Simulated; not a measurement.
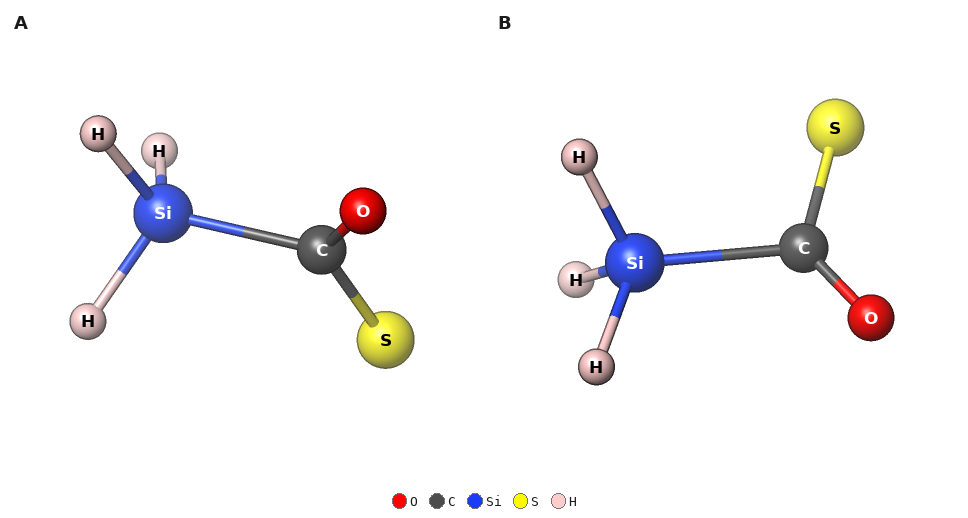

Depth is shown by fading: the farther an atom, the more it takes the colour of the background. Charge −1, singlet. The geometry was computed by an optimisation with PBE0-D4/def2-TZVPD. No frequency run is at hand to confirm it as a minimum.

Can A be turned into B by a rotation alone?

Answer. Yes. They are the same structure, CH3OSSi (charge −1), seen from two directions. With point group Cs it is achiral, so its mirror image would be the same too.

Timing: the PBE0-D4/def2-TZVPD run behind this (7 atoms in its input) needed 42 s of wall time on 2 threads of Arm Neoverse V2. The host was shared with other jobs. The program was a development build.
